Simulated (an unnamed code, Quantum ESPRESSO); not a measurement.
# STM maps of silicene, 3×3 cell, one Si vacancy, part 5 of 5

Wanted: constant-height and constant-current maps of silicene, 3×3 cell, one Si vacancy.

Quantum ESPRESSO 7.5; plane-wave DFT, PBE, GBRV ultrasoft pseudopotentials; geometry and cross-check by the unnamed code with PAW datasets.

So far. Step 2 (Geometry from the unnamed code): The relaxation lowers the energy by 25 meV an atom. Step 4 (Potential by pp.x): The vacuum is flat to 1.2 meV/Å, so its level is well defined. Inside the slab the curve depends on the local part of the pseudopotentials; only the vacuum level has a meaning of its own.

### 11. Ground state, with input_dft = pbe96

One more run, with a changed input.

The input, scf.bad.in:

```
&control
  prefix = 'scf.bad'
  outdir = './out'
  pseudo_dir = './pseudo'
  calculation = 'scf'
  tprnfor = .true.
/
&system
  ibrav = 0
  nat = 17
  ntyp = 1
  ecutwfc = 40
  ecutrho = 200
  occupations = 'smearing'
  smearing = 'gaussian'
  degauss = 0.01
  input_dft = 'pbe96'
  nspin = 2
  starting_magnetization(1) = 0.17
/
&electrons
  conv_thr = 1e-07
  mixing_beta = 0.4
  electron_maxstep = 100
  mixing_mode = 'local-TF'
/
ATOMIC_SPECIES
  Si  28.0850  si_pbe_v1.uspp.F.UPF
CELL_PARAMETERS angstrom
  11.61000000000000 0.00000000000000 0.00000000000000
  -5.80500000000000 10.05455493790000 0.00000000000000
  0.00000000000000 0.00000000000000 15.45000000000000
ATOMIC_POSITIONS crystal
  Si  0.206312511616 0.127020741273 0.487836378141
  Si  0.206312878856 0.412625498823 0.487836521143
  Si  0.220113476617 0.776723483326 0.486662437569
  Si  0.556609963125 0.113219957675 0.486662382164
  Si  0.551383312190 0.442358337731 0.495947090983
  Si  0.556609960121 0.776723504595 0.486662326748
  Si  0.920708078468 0.127020543947 0.487836430467
  Si  0.890975053849 0.442358280065 0.495947079521
  Si  0.890974892274 0.781949821516 0.495947125959
  Si  0.118025174797 0.550250574727 0.510044221772
  Si  0.118024967748 0.901107802091 0.510044358633
  Si  0.432225440534 0.215308304420 0.510044354238
  Si  0.432225562414 0.550250678948 0.510044279823
  Si  0.444444443145 0.888888939072 0.504904892640
  Si  0.783082788118 0.215308239815 0.510044343420
  Si  0.777777725393 0.555555428728 0.508928264149
  Si  0.783082659634 0.901107641049 0.510044405830
K_POINTS automatic
  3 3 1 0 0 0
```

Run with:

```bash
$ OMP_NUM_THREADS=1 mpirun -n 4 pw.x -nk 1 -in scf.bad.in > scf.bad.out
```

What it wrote:

```text
[banner, memory and clock lines left out]
Program PWSCF v.7.5 starts
[citation notice left out]

[...]
Message from routine setup:
[...]
bravais-lattice index     =            0
     lattice parameter (alat)  =      21.9397  a.u.
     unit-cell volume          =   12170.8289 (a.u.)^3
     number of atoms/cell      =           17
     number of atomic types    =            1
     number of electrons       =        68.00
     number of Kohn-Sham states=           41
     kinetic-energy cutoff     =      40.0000  Ry
     charge density cutoff     =     200.0000  Ry
     scf convergence threshold =      1.0E-07
     mixing beta               =       0.4000
     number of iterations used =            8  local-TF  mixing
     Exchange-correlation= PBE96
                           (   0   0   3   4   0   0   0)

[...]
PseudoPot. # 1 for Si read from file:
     ./pseudo/si_pbe_v1.uspp.F.UPF
     Pseudo is Ultrasoft + core correction, Zval =  4.0
     Generated by new atomic code, or converted to UPF format
     Using radial grid of  899 points,  6 beta functions with:
                l(1) =   0
                l(2) =   0
                l(3) =   1
                l(4) =   1
                l(5) =   2
                l(6) =   2
     Q(r) pseudized with  8 coefficients,  rinner =    0.900   0.900   0.900
                                                       0.900   0.900

     atomic species   valence    mass     pseudopotential
     Si                4.00    28.08500     Si( 1.00)

     Starting magnetic structure
     atomic species   magnetization
     Si              0.170

      6 Sym. Ops. (no inversion) found ( 4 have fractional translation)

[...]
number of k points=     3  Gaussian smearing, width (Ry)=  0.0100
[...]
Dense  grid:   581639 G-vectors     FFT dimensions: ( 108, 108, 135)

     Smooth grid:   416073 G-vectors     FFT dimensions: (  90,  90, 120)

     Generating pointlists ...
     new r_m :   0.0808 (alat units)  1.7719 (a.u.) for type    1

     Initial potential from superposition of free atoms

     starting charge      67.9886, renormalised to      68.0000

     negative rho (up, down):  2.673E-03 1.896E-03
     Starting wfcs are   68 randomized atomic wfcs

     Self-consistent Calculation

     iteration #  1     ecut=    40.00 Ry     beta= 0.40
     Davidson diagonalization with overlap
     ethr =  1.00E-02,  avg # of iterations = 13.5

     negative rho (up, down):  4.506E-02 1.381E-01

     total energy              =     -92.32844746 Ry
     estimated scf accuracy    <      14.13515987 Ry

     total magnetization       =     1.77 Bohr mag/cell
     absolute magnetization    =     1.77 Bohr mag/cell

     iteration #  2     ecut=    40.00 Ry     beta= 0.40
[...]
negative rho (up, down):  2.050E-02 7.444E-02

[...]
total energy              =     -93.35751510 Ry
     estimated scf accuracy    <       1.22613630 Ry

     total magnetization       =     0.40 Bohr mag/cell
     absolute magnetization    =     0.41 Bohr mag/cell

     iteration #  3     ecut=    40.00 Ry     beta= 0.40
[...]
negative rho (up, down):  5.127E-03 1.418E-02

[...]
total energy              =     -93.27597419 Ry
     estimated scf accuracy    <       0.33381238 Ry

     total magnetization       =     0.06 Bohr mag/cell
     absolute magnetization    =     0.11 Bohr mag/cell

     iteration #  4     ecut=    40.00 Ry     beta= 0.40
[...]
negative rho (up, down):  4.596E-04 2.439E-03

[...]
total energy              =     -93.31682579 Ry
     estimated scf accuracy    <       0.07037361 Ry

     total magnetization       =    -0.00 Bohr mag/cell
     absolute magnetization    =     0.04 Bohr mag/cell

     iteration #  5     ecut=    40.00 Ry     beta= 0.40
[...]
negative rho (up, down):  5.108E-07 8.331E-07

[...]
total energy              =     -93.28229500 Ry
     estimated scf accuracy    <       0.05670627 Ry

     total magnetization       =     0.01 Bohr mag/cell
     absolute magnetization    =     0.02 Bohr mag/cell

     iteration #  6     ecut=    40.00 Ry     beta= 0.40
[...]
negative rho (up, down):  2.440E-07 1.452E-07

[...]
total energy              =     -93.28346433 Ry
     estimated scf accuracy    <       0.01261606 Ry

     total magnetization       =     0.00 Bohr mag/cell
     absolute magnetization    =     0.02 Bohr mag/cell

[...]
iteration # 15     ecut=    40.00 Ry     beta= 0.40
[...]
total energy              =     -93.28153640 Ry
     estimated scf accuracy    <       0.00000397 Ry

     total magnetization       =     0.01 Bohr mag/cell
     absolute magnetization    =     0.01 Bohr mag/cell

     iteration # 16     ecut=    40.00 Ry     beta= 0.40
[...]
total energy              =     -93.28153983 Ry
     estimated scf accuracy    <       0.00000139 Ry

     total magnetization       =    -0.00 Bohr mag/cell
     absolute magnetization    =     0.00 Bohr mag/cell

     iteration # 17     ecut=    40.00 Ry     beta= 0.40
[...]
total energy              =     -93.28154019 Ry
     estimated scf accuracy    <       0.00000020 Ry

     total magnetization       =    -0.00 Bohr mag/cell
     absolute magnetization    =     0.00 Bohr mag/cell

     iteration # 18     ecut=    40.00 Ry     beta= 0.40
[...]
Magnetic moment per site  (integrated on atomic sphere of radius R)
     atom   1 (R=0.081)  charge=  1.2709  magn=  0.0000
     atom   2 (R=0.081)  charge=  1.2709  magn=  0.0000
     atom   3 (R=0.081)  charge=  1.3684  magn= -0.0000
     atom   4 (R=0.081)  charge=  1.3684  magn= -0.0000
     atom   5 (R=0.081)  charge=  1.3836  magn= -0.0000
     atom   6 (R=0.081)  charge=  1.3684  magn= -0.0000
     atom   7 (R=0.081)  charge=  1.2709  magn=  0.0000
     atom   8 (R=0.081)  charge=  1.3836  magn= -0.0000
     atom   9 (R=0.081)  charge=  1.3836  magn= -0.0000
     atom  10 (R=0.081)  charge=  1.3648  magn=  0.0000
     atom  11 (R=0.081)  charge=  1.3648  magn=  0.0000
     atom  12 (R=0.081)  charge=  1.3648  magn=  0.0000
     atom  13 (R=0.081)  charge=  1.3648  magn=  0.0000
     atom  14 (R=0.081)  charge=  1.3989  magn= -0.0000
     atom  15 (R=0.081)  charge=  1.3648  magn=  0.0000
     atom  16 (R=0.081)  charge=  1.3815  magn= -0.0000
     atom  17 (R=0.081)  charge=  1.3648  magn=  0.0000

[...]
End of self-consistent calculation

 ------ SPIN UP ------------

          k = 0.0000 0.0000 0.0000 ( 52007 PWs)   bands (ev):

    -6.3781  -5.1654  -5.1506  -5.1506  -5.1026  -5.1026  -4.4372  -2.9950
    -2.9269  -2.9269  -2.2677  -0.9462  -0.9462  -0.9389  -0.7066  -0.7066
    -0.2743  -0.2743   0.3610   0.6820   1.7423   1.7522   1.7522   1.7926
     1.7926   2.1412   2.2963   2.3750   2.3750   2.5776   3.0746   3.0746
     3.3791   3.9137   3.9355   3.9355   4.2488   4.3650   4.5356   4.5483
     4.5483

          k = 0.0000 0.3849 0.0000 ( 52016 PWs)   bands (ev):

    -6.2398  -5.7875  -5.4097  -5.2337  -4.5794  -4.4470  -4.0973  -3.8075
    -3.3197  -2.2933  -2.2449  -1.9176  -1.5796  -1.0605  -0.0235   0.1745
     0.2330   0.4123   0.6439   1.1089   1.3315   1.4134   1.5084   1.5466
     1.6728   1.9264   2.2699   2.3217   2.3925   2.4520   2.7788   3.0740
     3.1223   3.3067   3.5089   3.5495   4.0393   4.1968   4.4263   4.5133
     4.5236

[...]
the Fermi energy is     3.4168 ev

!    total energy              =     -93.28154023 Ry
     estimated scf accuracy    <       0.00000003 Ry
     smearing contrib. (-TS)   =      -0.00826486 Ry
     internal energy E=F+TS    =     -93.27327537 Ry

     The total energy is F=E-TS. E is the sum of the following terms:
     one-electron contribution =    -440.55883397 Ry
     hartree contribution      =     218.76232182 Ry
     xc contribution           =      -0.87946684 Ry
     ewald contribution        =     129.40270361 Ry

     total magnetization       =     0.00 Bohr mag/cell
     absolute magnetization    =     0.00 Bohr mag/cell

     convergence has been achieved in  18 iterations

     Forces acting on atoms (cartesian axes, Ry/au):

     atom    1 type  1   force =    -0.14714655    0.08495510   -0.05489696
     atom    2 type  1   force =    -0.00000000   -0.16991020   -0.05489696
     atom    3 type  1   force =    -0.01648484   -0.00951752   -0.07843970
     atom    4 type  1   force =    -0.00000000    0.01903505   -0.07843970
     atom    5 type  1   force =     0.00839221    0.00484524   -0.04466913
     atom    6 type  1   force =     0.01648484   -0.00951752   -0.07843970
     atom    7 type  1   force =     0.14714655    0.08495510   -0.05489696
     atom    8 type  1   force =    -0.00839221    0.00484524   -0.04466913
     atom    9 type  1   force =     0.00000000   -0.00969049   -0.04466913
     atom   10 type  1   force =     0.01709170    0.00370459    0.07150358
     atom   11 type  1   force =     0.01175412    0.01294955    0.07150358
     atom   12 type  1   force =    -0.00533758   -0.01665414    0.07150358
     atom   13 type  1   force =    -0.01709170    0.00370459    0.07150358
     atom   14 type  1   force =     0.00000000   -0.00000000    0.06104844
     atom   15 type  1   force =     0.00533758   -0.01665414    0.07150358
     atom   16 type  1   force =     0.00000000    0.00000000    0.04394742
     atom   17 type  1   force =    -0.01175412    0.01294955    0.07150358

     Total force =     0.399540     Total SCF correction =     0.000182

[...]
```

Hardware: 4 MPI ranks of Arm Neoverse V2, shared host.

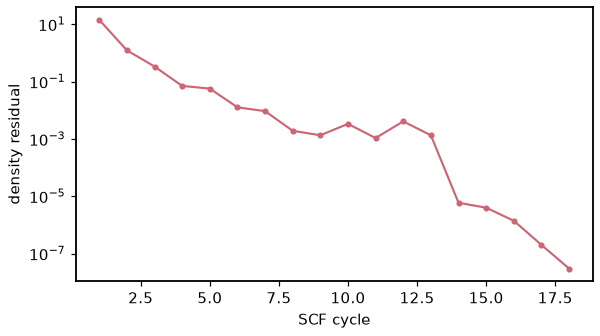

Residual by cycle in this run.

The SCF loop closed, but a setting was changed on purpose, so the numbers serve as a test and not as the result.

The fault put into the input: a functional name that isn't on the program's list (system.input_dft = "pbe96").

Beside the run it was changed from:

```csv
quantity,this run,unchanged run,difference
free energy (eV),-1269.160,-2205.659,936
SCF iterations,18,14,
```

The free energy moves by +5.5e+04 meV an atom.

### 12. Results

```yaml
corrugation_minus_1_to_0_ev_current_set_at_2p5_a: 1.24 Å
corrugation_minus_1_to_0_ev_current_set_at_3p5_a: 0.97 Å
```

**Reading.** The largest range of heights, 1.24 Å, belongs to the window -1 to 0 eV. For filled states (-1 to 0 eV) the brightest point lies 0.0 Å, in the plane, from a top Si atom, and the map's contrast (largest over least) is 15. For empty states (0 to 1 eV) the brightest point lies 0.2 Å, in the plane, from a top Si atom, and the map's contrast (largest over least) is 28. Corrugations from the two codes differ by at most 0.12 Å; the cause was not traced. The images are Tersoff-Hamann maps for an s-wave tip at heights below those of a real microscope, with no tip-induced band bending.

[Logs are printed without paths, hosts, clocks, repeated set-up lines and the standing remarks that a program may print on its own settings, such as how far it seeks lower states.]

[Hosts, paths, dates, database ids (printed as entryN), source tags and the programs' standing remarks are cut or masked in the printed files.]

[Maps of the electrostatic potential energy from the unnamed code leave out the sawtooth potential of an applied field or a dipole correction, so their vacuum need not be flat; planar profiles and work functions include it.]
